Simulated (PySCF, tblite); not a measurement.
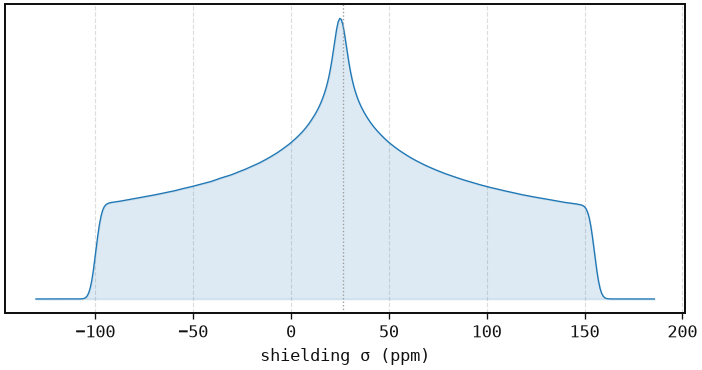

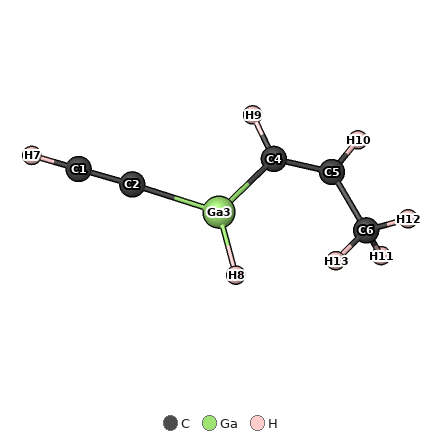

Static powder pattern (¹³C) from GIAO shielding tensors of C₅H₇Ga, SMILES C#[C][GaH]/[CH]=C\C, singlet, PBE0/pcSseg-1, PySCF 2.14.0, at a GFN2-xTB geometry (a minimum by its frequencies); absolute shielding, one fixed geometry of the isolated molecule without any motion, no dipolar terms. The dotted line is the isotropic value; skew is 3(σiso − σ22)/span.

Question: The pattern belongs to C5. Give the principal values, span and skew.

Answer: C5: σ11, σ22, σ33 = −100, 25, 155 ppm, isotropic 27, span 255 ppm, skew 0.02.

Known limits of this run: the tight-binding geometry is rougher than a DFT one and adds to the error; relativity, spin-orbit coupling included, is left out, which matters for Ga nuclei and their neighbours; one conformer of a flexible molecule.

Wall-clock times with 13 atoms in the input: PBE0/pcSseg-1 NMR shielding in PySCF, 27 s, on one thread of Intel Xeon Platinum 8259CL. Time covers all that its run computed. The hosts were shared, so the times are rough.
